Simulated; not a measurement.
# KHfO2: from a guess to a relaxed structure

Where does this trial cell of KHfO2 go when cell and atoms are let free?

Computed with an electronic-structure code (DFT PBE, scalar-relativistic, plane waves, PAW, unless a step's input says otherwise).

2 further runs of the same task are left out: 1 that didn't finish, 1 set aside as unsound or not needed.

### Step 1. Starting point

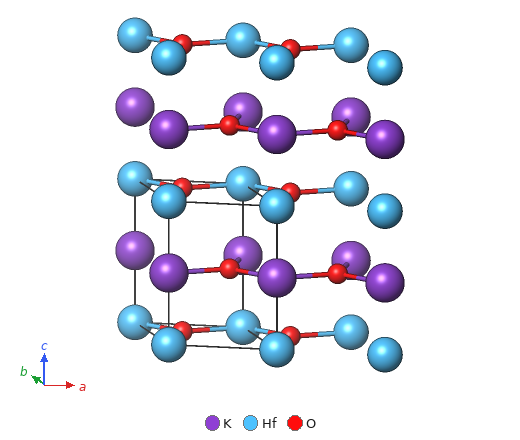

Start, viewed slightly off an axis; potassium purple, hafnium blue, oxygen red. 2×1×2 cells are drawn. Atoms on the faces are drawn again on the opposite ones.

As a file:

```xyz
4
Lattice="4.1959 0.0000 0.0000 -2.0979 3.6337 0.0000 0.0000 0.0000 5.5766" Properties=species:S:1:pos:R:3 pbc="T T T"
K     0.0000    0.0000    2.7883
Hf    0.0000    0.0000    0.0000
O     2.0979    1.2112    2.7883
O     0.0000    2.4225    0.0000
```

Recipe of the guess: random cell by space group and Wyckoff sites (P-6m2, No. 187). Lengths come from tabulated atomic sizes and are only a guess.

### Step 2. A first look at the guess

input.yaml

```yaml
crystal:
  lattice:
    - [4.19588538, 0.0, 0.0]
    - [-2.09794269, 3.63374333, 0.0]
    - [0.0, 0.0, 5.57664227]
  atoms:
    - { symbol: K, position: [0.0, 0.0, 0.5] }
    - { symbol: Hf, position: [0.0, 0.0, 0.0] }
    - { symbol: O, position: [0.66666667, 0.33333333, 0.5] }
    - { symbol: O, position: [0.33333333, 0.66666667, 0.0] }
basis:
  ecutwfc: 420
kpoints:
  mp_grid: { grid: [6, 6, 4] }
hamiltonian:
  xc: pbe
scf:
  occupations: { method: gaussian, width: 0.1 }
  lower_state_search: "off"
output:
  forces: true
  stress: true
  eigenvalues: true
```

Started as:

```
$ dft run input.yaml --threads 1 --pin off --max-ram 2560MiB --backend cpu --events-out ev --progress --plain --runs-dir out
```

The log of the run, cut to the lines that bear on the results:

```text
Warning: RAYON_NUM_THREADS=1 ignored (pool sized by the plan → 1); use --threads N
[...]
Pseudopotentials: kind: paw
Pseudopotential: K, paw, valence charge 9, recommended cutoff 420 eV (normal), K.paw
Pseudopotential: Hf, paw, valence charge 26, recommended cutoff 420 eV (normal), Hf.paw
Pseudopotential: O, paw, valence charge 6, recommended cutoff 420 eV (normal), O.paw
Functional definition: PBE
[...]
Crystal: 4 atoms, lattice volume = 85.026 Å³
Basis set: ecut = 420 eV, 1645 PW (Γ), exchange–correlation on 60×60×80 points (8 copies of the dense FFT grid, shifted against one another)
Bands: 29, of which v1, the nominal top of the filled ones, is band 24 counted from 1 (23 counted from 0)
Symmetry: 12 space group operations
[...]
SCF converged after 11 iterations
Free energy (F): -18389.909249 eV
[...]
E sigma→0 (E₀):  -18389.896480 eV
Entropy (-TS):   -0.025537 eV (-6.384 meV/atom)
Fermi energy:    7.439466 eV
[...]
--- Forces (eV/Å), atoms counted from 1 ---
  atom   1  K      0.00000000    -0.00000000     0.00000000
  atom   2  Hf    -0.00000000     0.00000000     0.00000000
  atom   3  O     -0.00000000     0.00000000     0.00000000
  atom   4  O      0.00000000     0.00000000     0.00000000
[...]
--- Stress (GPa, compression-positive) ---
      -20.092962      -0.000000       0.000000
       -0.000000     -20.092962       0.000000
        0.000000       0.000000       8.150338
  P = ⅓ Tr σ = -10.6785 GPa (-106.785 kbar)
--- Band table (eV; the first three rows and the last of 21) ---
[...]
```

Run time: 5.7 s. Hardware: 1 thread of Intel Xeon Platinum 8259CL at 2.50GHz (Skylake/Cascade Lake), shared host; peak memory 0.39 GiB.

Read-out: pressure -10.7 GPa, largest force 0.00 eV/Å, gap on this mesh none (metal). A cheap, loose relaxation comes first.

(Continued in part 2 of 4.)
